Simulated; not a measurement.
## Single-point calculation, with input and output: ZrO$_{2}$

ZrO$_{2}$ (slab, 3 atoms in the cell), computed with DFT, PBE, plane waves, PAW, no spin polarisation.

The geometry comes from this level: r2SCAN. It belongs to a series of runs on one base structure; here: scf.mixing.ndim = 2. Figures and captions count atoms from 1; the log counts them from 0 in places.

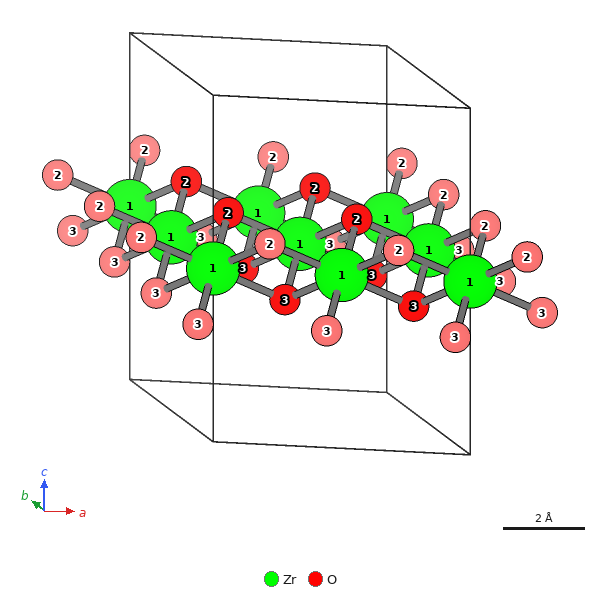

*The structure (ball-and-stick view of the 2 × 2 repeat of the cell, with the vacuum cut short, seen slightly off an axis; neighbours outside the cell are drawn fainter; atoms are numbered from 1 in the order of the input). An atom can appear more than once, as a periodic image.*

Summary

- outcome: converged
- electrons treated: 24
- free energy: −5323.3684 eV
- Fermi energy: −7.786 eV
- gap on the k-point mesh: 4.46 eV
- largest force (length of the vector): 0.232 eV/Å
- hardware: 4 threads of Arm Neoverse V1, 112 GiB of memory available, shared host
- wall time: 1 s (CPU time 3.5 s)
- peak memory: 0.49 GiB

Settings chosen away from the usual ones: scf.mixing.ndim = 2.

Input file
```yaml
crystal:
  lattice:
    - [3.266109442, 0.0, 0.0]
    - [-1.633054721, 2.8285337483, 0.0]
    - [0.0, 0.0, 29.2826701552]
  atoms:
    - { symbol: Zr, position: [0.0, 0.0, 0.3073490208] }
    - { symbol: O, position: [0.3333333333, 0.6666666667, 0.3399551025] }
    - { symbol: O, position: [0.6666666667, 0.3333333333, 0.2747429391] }
  periodic: [true, true, false]
kpoints:
  mp_grid: { grid: [6, 6, 1] }
hamiltonian:
  xc: pbe
scf:
  occupations: { method: fixed }
  n_extra_bands: 4
  mixing: { ndim: 2 }
  max_iter: 72
output:
  forces: true
  stress: true
  eigenvalues: true
```

Command:
```bash
dft run input.yaml --threads 4 --pin off --max-ram 4608MiB --backend cpu --events-out ev --progress --plain --runs-dir out
```

What the program printed
```
scf.n_extra_bands = 4 over 12 filled bands (N_el = 24.0): the run solves 16 bands
Engine: dft, aarch64-unknown-linux-gnu
Pseudopotentials: kind: paw
Pseudopotential: Zr, paw, valence charge 12, recommended cutoff 420 eV (normal), Zr.paw
Pseudopotential: O, paw, valence charge 6, recommended cutoff 420 eV (normal), O.paw
Functional definition: PBE
  parameter kappa = 0.804
  parameter beta = 0.06672455060314922
  exchange = pbe_x(kappa = kappa, mu = beta*pi^2/3)
  correlation = pbe_c(beta = beta)
Crystal: 3 atoms, lattice volume = 270.522 Å³
Basis set: ecut = 420 eV, 5365 PW (Γ), exchange–correlation on 48×48×400 points (8 copies of the dense FFT grid, shifted against one another)
Bands: 16, of which v1, the nominal top of the filled ones, is band 12 counted from 1 (11 counted from 0)
Symmetry: 12 space group operations
Space group: P-3m1 (ITA 164), of the structure as read, at distance tolerance 6.5e-5 Å
k-points: 7 of 36
Non-local potential: Zr, projectors of the file, l = 0: 3, l = 1: 2, l = 2: 2, l = 3: 2
Non-local potential: O, projectors of the file, l = 0: 2, l = 1: 2, l = 2: 1
PAW form: soft (Blöchl's): semilocal exchange-correlation on the pseudo side does not see the compensation charge
PAW one-centre angular grid: Zr, 590 points (default); XC on 64 Gauss nodes
PAW one-centre angular grid: O, 110 points (default); XC on 64 Gauss nodes
Initial density: superposition of atomic densities (neutral atoms: chi_scale 0, normalization atom), corrected by the library's trained network
Initial wavefunctions: pseudopotential atomic-orbital guess
Functional: x = pbe(κ = 0.804, μ = 0.2195149727645171), c = pbe(β = 0.06672455060314922)
SCF iter   1: F=—  HF=-5323.368149 eV  |F-HF|=—  |Δ(HF+E_count)|=         —  Δρ=1.24e-3  dr2=3.34e-3  ethr=1.77e-3  ⟨swp⟩=6.9  Hψ=707  notcnv=0  defer=13
preconditioner: auto → Resta (q_TF=auto, 1.822 Å⁻¹)  ε∞=1.6  [insulator: Δε(μ)=4.441 eV  Ē_g=11.301 eV  n_scr=16 (ndim 2)  ℏωp=9.0 eV  f_vac=0.823  ε∞_Penn≈1.6  vacuum switching on, ρ_ref=9.3e-3 e/Å³]
SCF iter   2: F=—  HF=-5323.367978 eV  |F-HF|=—  |Δ(HF+E_count)|=   1.72e-4  Δρ=7.25e-4  dr2=1.10e-3  ethr=1.39e-5  ⟨swp⟩=4.4  Hψ=352  notcnv=0  defer=13
SCF iter   3: F=—  HF=-5323.368183 eV  |F-HF|=—  |Δ(HF+E_count)|=   2.05e-4  Δρ=4.36e-4  dr2=4.57e-4  ethr=4.58e-6  ⟨swp⟩=3.1  Hψ=234  notcnv=0  defer=13
SCF iter   4: F=—  HF=-5323.368294 eV  |F-HF|=—  |Δ(HF+E_count)|=   1.11e-4  Δρ=2.54e-4  dr2=1.42e-4  ethr=1.90e-6  ⟨swp⟩=2.3  Hψ=190  notcnv=0  defer=14
SCF iter   5: F=—  HF=-5323.368404 eV  |F-HF|=—  |Δ(HF+E_count)|=   1.10e-4  Δρ=9.22e-5  dr2=1.91e-5  ethr=5.94e-7  ⟨swp⟩=3.1  Hψ=209  notcnv=0  defer=13
SCF iter   6: F=—  HF=-5323.368329 eV  |F-HF|=—  |Δ(HF+E_count)|=   7.53e-5  Δρ=5.66e-5  dr2=7.46e-6  ethr=7.97e-8  ⟨swp⟩=3.6  Hψ=236  notcnv=0  defer=11
SCF iter   7: F=—  HF=-5323.368350 eV  |F-HF|=—  |Δ(HF+E_count)|=   2.09e-5  Δρ=5.18e-5  dr2=6.62e-6  ethr=3.11e-8  ⟨swp⟩=2.9  Hψ=214  notcnv=0  defer=11
SCF iter   8: F=—  HF=-5323.368350 eV  |F-HF|=—  |Δ(HF+E_count)|=   1.78e-9  Δρ=1.19e-5  dr2=3.20e-7  ethr=2.76e-8  ⟨swp⟩=2.4  Hψ=175  notcnv=0  defer=11
SCF iter   9: F=-5323.368352 eV  HF=-5323.368352 eV  |F-HF|=2.80e-7  |Δ(HF+E_count)|=   1.66e-6  Δρ=4.35e-6  dr2=4.50e-8  ethr=4.17e-10  ⟨swp⟩=18.3  Hψ=851  notcnv=0
SCF 1 converged in 9 iterations: F = -5323.368352 eV  dr2 = 4.50e-8
  greatest PAW one-centre occupation: 0.995 electrons in one spin orbital (limit 2), on the Zr atom at site 0 (counted from 0), in its partial waves of l = 0
SCF converged after 9 iterations
Free energy (F): -5323.368352 eV
Harris-Foulkes:  -5323.368352 eV  (|F-HF|=2.80e-7)
Internal energy: -5323.368352 eV  (E = F + TS)
E sigma→0 (E₀):  -5323.368352 eV
Fermi energy:    -7.786448 eV
--- Per-component energies (eV) ---
  E_band       = -516.998204
  E_kinetic    = 686.172312
  E_local      = -37211.763630  (includes V_loc(G=0)·N_el)
  E_nonlocal   = 171.213736
  E_hartree    = 18184.317457
  E_xc         = -311.146365
  E_vxc        = -381.595271  (∫ρ·V_xc dr)
  E_paw        = -3268.620904  (= ΣΔE_a)
  E_vpaw       = -149.686319  (= ΣTr[D̂ρ^β])
  E_aug_tail   = 0.004986  (compensation charges beyond the density's cutoff)
  E_ewald      = 16426.454056
  E_smearing   = -0.000000  (= −TS)
  E_closure    = 0.000000  (closes the sum)
  Σ components = -5323.368352   (vs F -5323.368352, Δ=0.00e0)
--- Forces (eV/Å), atoms counted from 1 ---
  atom   1  Zr    -0.00000000     0.00000000     0.00000000
  atom   2  O      0.00000000     0.00000000     0.23239154
  atom   3  O      0.00000000    -0.00000000    -0.23239154
  max |Σ_I F_I| component: 6.31e-30 eV/Å
--- 2D stress c σ (N/m, compression-positive) ---
        1.266301       0.000000       0.000000
        0.000000       1.266301       0.000000
        0.000000       0.000000       0.000000
  P = ½ c Tr σ = 1.2663 N/m
--- Band table (eV; the first three rows and the last of 7) ---
  k-point 0: bands = ["-54.9698", "-33.2607", "-32.6691", "-32.6691", "-24.4049", "-22.7607", "-11.4027", "-11.4027", "-10.8285", "-8.4567", "-8.0141", "-8.0141", "-3.2622", "-3.2622", "-1.9581", "-0.6739"]
  k-point 1: bands = ["-54.9453", "-33.1958", "-32.9813", "-32.7181", "-23.9853", "-23.0350", "-11.1878", "-11.0765", "-10.5364", "-8.8746", "-8.3301", "-8.0911", "-3.1530", "-2.7201", "-1.7991", "-0.3868"]
  k-point 2: bands = ["-54.8959", "-33.5526", "-33.0420", "-32.8143", "-23.8024", "-22.9397", "-11.2023", "-10.4967", "-10.0732", "-9.1578", "-8.6576", "-7.8918", "-3.0549", "-2.1702", "-1.8875", "0.1015"]
  k-point 6: bands = ["-54.8585", "-33.4385", "-33.4385", "-32.9418", "-23.2522", "-23.2522", "-10.4254", "-10.4254", "-10.1067", "-8.8627", "-8.8627", "-8.2867", "-3.3219", "-1.9527", "-1.9527", "1.2359"]
```

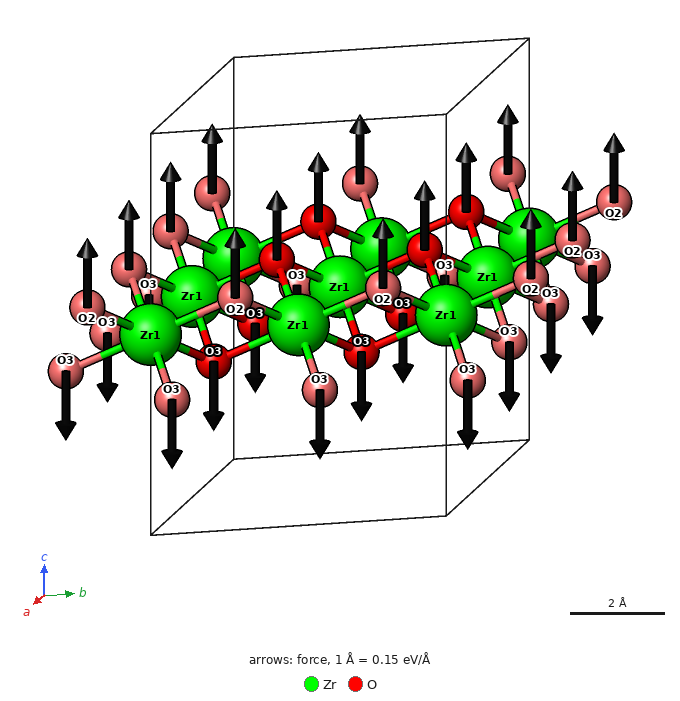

*Forces on the atoms as black arrows (ball-and-stick view of the 2 × 2 repeat of the cell, with the vacuum cut short, seen slightly off an axis; neighbours outside the cell are drawn fainter; atoms are numbered from 1 in the order of the input).*

The largest act on O2, O3 (0.23 eV/Å). The geometry is not a stationary point of this energy.
